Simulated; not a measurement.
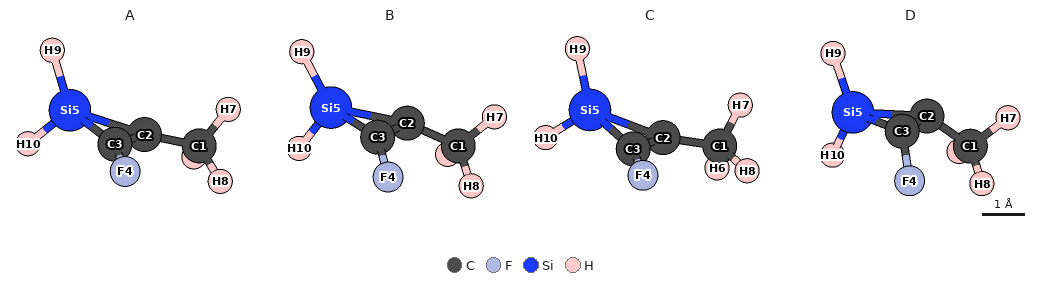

4 geometries from one relaxation of C3H5FSi (coarse preliminary run), in shuffled order. Style: ball-and-stick. Shown from a free direction.

The start comes from a force field.

Theory: RKS PBE-D4/def2-SVP. Settings: force threshold 0.03 eV/Å; at most 200 steps.

Put them in the order of the run, from the start to the converged end.

D, B, A, C. They are steps 0, 2, 4, 10, at +1.402 eV, +0.287 eV, +0.040 eV relative to the last. After 10 geometry steps the energy has fallen by 1.402 eV. The largest force component goes from 3.1 to 0.015 eV/Å. The forces were under the threshold at step 8 (counted from 0), but the run went on from there. The atom that moves furthest after the best rigid fit is H10 (0.77 Å). Largest moves by element: H 0.77 Å, C 0.56 Å, F 0.39 Å, Si 0.15 Å. Among the contacts that change: C2–Si5 1.776 → 1.869 Å, C1–H8 1.034 → 1.109 Å, C3–Si5 1.775 → 1.823 Å, C2–C3 1.301 → 1.344 Å. Bond angles that change, for instance: F4–C3–Si5 129.6° → 154.0°, C1–C2–Si5 134.1° → 151.9°, C1–C2–C3 127.0° → 141.2°. Cost: 9.5 s on 4 threads of Arm Neoverse V2 (shared host).
